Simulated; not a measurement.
**Ligand exchange: C3H11NSi + Si3H8O2 → C2H11NSi2 + CH8O2Si2**

Species: C3H11NSi `C[SiH2]N(C)C`, singlet; Si3H8O2 `O[SiH]([SiH3])O[SiH3]`, singlet; C2H11NSi2 `C[SiH2]N(C)[SiH3]`, singlet; CH8O2Si2 `C[SiH](O)O[SiH3]`, singlet. The partners trade CH3 for SiH3: N–CH3 and Si–SiH3 bonds give way to N–SiH3 and Si–CH3.

Shapes, held fixed at every level: PBE0-D4/def2-TZVP. Flexible molecules stand in one conformer, not always the lowest. Programs: an electronic-structure code. Electronic energies: no zero-point or thermal term.

| level | kind | ΔE (kJ/mol) | less CCSD(T)/CBS estimate |
| --- | --- | --- | --- |
| HF/def2-TZVPP | Hartree–Fock | -156.2 | -7.7 |
| PBE-D4/def2-TZVPP | GGA | -122.8 | +25.7 |
| wB97X-V/def2-TZVPP | range-separated hybrid | -140.5 | +8.0 |
| B2PLYP/def2-TZVPP | double hybrid | -146.9 | +1.6 |
| MP2/def2-TZVPP | perturbation theory | -157.3 | -8.8 |
| CCSD/def2-TZVPP | coupled cluster or CI | -148.2 | +0.3 |
| CCSD(T)/CBS estimate | coupled cluster or CI | -148.5 | 0.0 |

The highest level, CCSD(T)/CBS estimate, gives ΔE = -148.5 kJ/mol; the levels span -157.3 to -122.8. The column of differences is taken from that level and isn't an error. No measured value is set beside it here. The CBS estimate extrapolates MP2 from def2-TZVPP and def2-QZVPP and adds CCSD(T) − MP2 in the triple-zeta set, cores frozen.

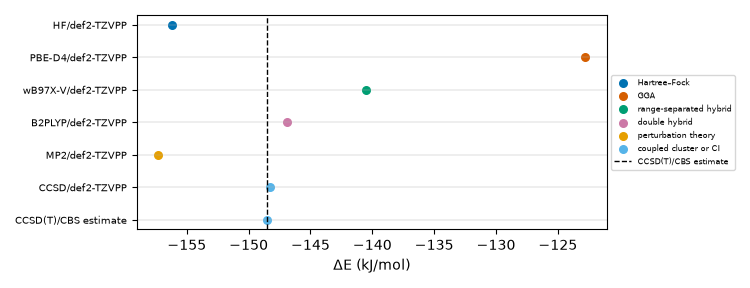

The values of the table, level by level.

Time and hardware: 19 of the runs behind this (inputs of 13 to 16 atoms) took 1.9 s to 2.1 min of wall time each (median 4.6 s), on 2 threads of AMD EPYC 7R13 (where recorded), plus one NVIDIA H100 GPU for 16 of the runs. Some hosts and some GPUs were shared, and the program was a development build.
